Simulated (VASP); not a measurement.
# InP (F-43m) under a change of volume, part 2 of 2

Wanted: the response of InP to a change of volume, as a table, with a fit that predicts a row left out.

VASP 6.6.1, plane waves and PAW; the level of theory is named at each step.

So far. Step 5 (Band edges, r2SCAN with spin-orbit coupling): The run ends at a pressure of -1.45 GPa.

### 6. The table

Runs beyond LDA use the data sets made with LDA; this shifts their levels slightly, and their total energies have another zero (at TB-mBJ, which has no energy functional, they mean nothing).

The other members went through these steps as far as the tables show, with the same cutoff and, step by step, the same mesh; 25 runs are not shown. The session took 1.9 core hours (wall time by ranks) on a shared machine.

```
volume over the relaxed volume  volume (Å³/atom)  pressure (GPa)  energy above the unstrained row (meV/atom)  gap on the mesh, LDA (eV)
                         0.940            23.267           5.055                                      22.373                      0.933
                         0.955            23.638           3.623                                      12.255                      0.849
                         0.970            24.009           2.308                                       5.325                      0.765
                         0.985            24.380           1.098                                       1.321                      0.683
                             1            24.752          -0.014                                       0.000                      0.601
                         1.015            25.123          -1.038                                       1.168                      0.520
                         1.030            25.494          -1.979                                       4.616                      0.441
                         1.045            25.865          -2.842                                      10.157                      0.362
                         1.060            26.237          -3.632                                      17.613                      0.285
```

A cubic of the pressure in ln(V/V₀) through all rows has the slope −B at V₀: B = 71 GPa, and its curvature gives B′ = 4.6.

Band edges at TB-mBJ with spin-orbit coupling, counted from the valence-band top at Γ, spin-orbit pairs averaged, with one row partly withheld:

```
volume over the relaxed volume  gap (eV)  conduction band at Γ (eV)  Δ or X valley along z (eV)  L valley along [111] (eV)  second valence level below the top (eV)  third valence level below the top (eV)
                         0.940     2.055                      2.055                       2.313                      2.467                                    0.000                                   0.087
                         0.955         ?                          ?                       2.346                      2.431                                    0.000                                   0.087
                         0.970     1.890                      1.890                       2.378                      2.395                                    0.000                                   0.087
                         0.985     1.808                      1.808                       2.409                      2.359                                    0.000                                   0.087
                             1     1.726                      1.726                       2.437                      2.323                                    0.000                                   0.087
                         1.015     1.645                      1.645                       2.465                      2.287                                    0.000                                   0.087
                         1.030     1.565                      1.565                       2.492                      2.250                                    0.000                                   0.087
                         1.045     1.484                      1.484                       2.517                      2.214                                    0.000                                   0.087
                         1.060     1.405                      1.405                       2.540                      2.177                                    0.000                                   0.087
```

Conduction masses, in electron masses (the axis is [001]):

```
volume over the relaxed volume  conduction mass at Γ, along the axis  L [111] mass, longitudinal  L [111] mass, transverse along [1-10]
                         0.940                                 0.146                       2.113                                  0.176
                         0.955                                 0.141                       2.125                                  0.176
                         0.970                                 0.136                       2.141                                  0.176
                         0.985                                 0.132                       2.115                                  0.176
                             1                                 0.128                       2.139                                  0.176
                         1.015                                 0.123                       2.158                                  0.176
                         1.030                                 0.119                       2.125                                  0.175
                         1.045                                 0.114                       2.160                                  0.175
                         1.060                                 0.109                       2.172                                  0.175
```

Band edges at r2SCAN with spin-orbit coupling, counted from the valence-band top at Γ, spin-orbit pairs averaged:

```
volume over the relaxed volume  gap (eV)  conduction band at Γ (eV)  Δ or X valley along z (eV)  L valley along [111] (eV)  second valence level below the top (eV)  third valence level below the top (eV)
                         0.940     1.590                      1.591                       1.835                      2.037                                    0.000                                   0.093
                         0.955     1.500                      1.500                       1.865                      1.997                                    0.000                                   0.093
                         0.970     1.410                      1.410                       1.894                      1.957                                    0.000                                   0.093
                         0.985     1.321                      1.322                       1.922                      1.917                                    0.000                                   0.093
                             1     1.233                      1.234                       1.948                      1.877                                    0.000                                   0.093
                         1.015     1.146                      1.147                       1.973                      1.838                                    0.000                                   0.093
                         1.030     1.060                      1.061                       1.997                      1.799                                    0.000                                   0.093
                         1.045     0.975                      0.976                       2.019                      1.760                                    0.000                                   0.093
                         1.060     0.892                      0.892                       2.041                      1.721                                    0.000                                   0.093
```

Conduction masses, in electron masses (the axis is [001]):

```
volume over the relaxed volume  conduction mass at Γ, along the axis  L [111] mass, longitudinal  L [111] mass, transverse along [1-10]
                         0.940                                 0.108                       2.116                                  0.150
                         0.955                                 0.103                       2.075                                  0.149
                         0.970                                 0.098                       2.069                                  0.149
                         0.985                                 0.093                       2.044                                  0.148
                             1                                 0.088                       2.044                                  0.147
                         1.015                                 0.082                       2.057                                  0.146
                         1.030                                 0.077                       2.049                                  0.146
                         1.045                                 0.072                       2.051                                  0.145
                         1.060                                 0.067                       2.096                                  0.145
```

### 7. Working out the slope

The quantity to fit is the conduction level at Γ above the mean of the three top valence levels at TB-mBJ with spin-orbit coupling: 2.084, 1.919, 1.837, 1.755, 1.674, 1.593, 1.513, 1.434 eV in the rows shown.

Fitting a parabola to the 8 known rows (u: logarithm of the volume ratio) gives E = − 1.701 u² − 5.419 u + 1.755 in eV; the residuals are 1.6e-4 eV r.m.s.

At u = -0.04604 this predicts 2.0012 eV.

### 8. Prediction against calculation

The calculation gives 2.0012 eV, so the prediction is right to the last digit shown.

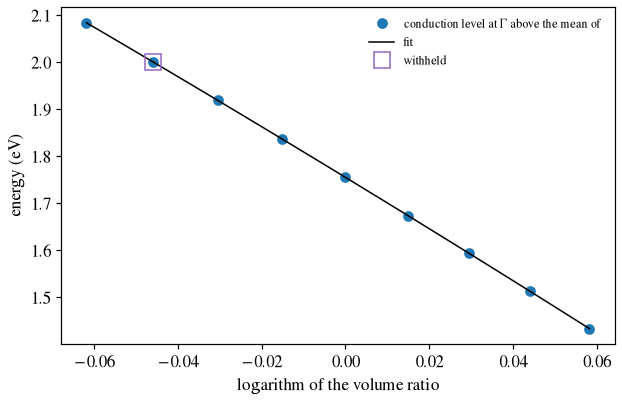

The rows, the fit and the withheld row.

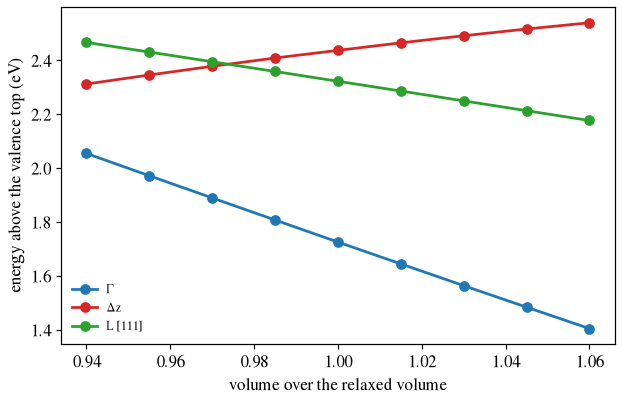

Conduction valleys at TB-mBJ with spin-orbit coupling.

### 9. Summary of results

```
bulk modulus                                                                                                           : 71 GPa
gap of the unstrained cell, TB-mBJ with spin-orbit coupling                                                            : 1.73 eV
gap of the unstrained cell, r2SCAN with spin-orbit coupling                                                            : 1.23 eV
dE/d ln V of the conduction level at Γ above the mean of the three top valence levels, TB-mBJ with spin-orbit coupling : -5.42 eV
error of the predicted row                                                                                             : 0.0 meV
```

**Reading.** At TB-mBJ with spin-orbit coupling the lowest conduction valley is Γ throughout, and the gap runs between 1.41 and 2.05 eV. At r2SCAN with spin-orbit coupling the lowest conduction valley is Γ throughout, and the gap runs between 0.89 and 1.59 eV. Hole masses are left out throughout, since the top bands are degenerate or cross in many series; of conduction masses, those of the Γ, L and (for Si and Ge under (001) strain) Δ valleys are kept where they change by under an eighth between rows. TB-mBJ is a potential fitted for gaps; it has no energy functional, so its total energies and forces mean nothing, and its bands tend to come out too narrow. r2SCAN opens gaps somewhat over GGA but leaves them below measured values as a rule. Δ or X levels are the lowest on their line, refined by a parabola unless they lie at X; the gap is read from all points sampled and can differ from the lowest valley by some meV, or by tens of meV where strain moves the valence top off Γ. Temperature, zero-point motion and excitons are left out.

Wall times in the study that this comes from, which may hold more runs than are used here (VASP, InP, 2 atoms, cutoff 450 eV), on shared hosts:

| run | level | k-mesh | hardware | runs | wall time |
| --- | --- | --- | --- | --- | --- |
| cell relaxation | LDA | 9×9×9 | 12 MPI ranks of Intel Xeon 6975P-C (Granite Rapids) | 2 | 2.8 to 4.8 s each |
| relaxation of atoms | LDA | 9×9×9 | 3 MPI ranks of Intel Xeon 6975P-C (Granite Rapids) | 8 | 3.6 to 5.8 s each |
| SCF and bands | TB-mBJ, spin-orbit | 7×7×7 | 3 MPI ranks of Intel Xeon 6975P-C (Granite Rapids) | 9 | 72 s to 2.3 min each |
| SCF and bands | r2SCAN, spin-orbit | 7×7×7 | 3 MPI ranks of Intel Xeon 6975P-C (Granite Rapids) | 9 | 2.1 to 2.9 min each |

[Lines on the potential files, build, host, timing and source positions are cut from VASP's logs without a mark.]

[Logs are printed without paths, hosts, clocks, repeated set-up lines and the standing remarks that a program may print on its own settings, such as how far it seeks lower states.]

[Hosts, paths, dates, database ids (printed as entryN), source tags and the programs' standing remarks are cut or masked in the printed files.]

[In band tables of VASP the shares of atoms and orbitals are scaled to a sum of 1 inside the atoms' spheres.]
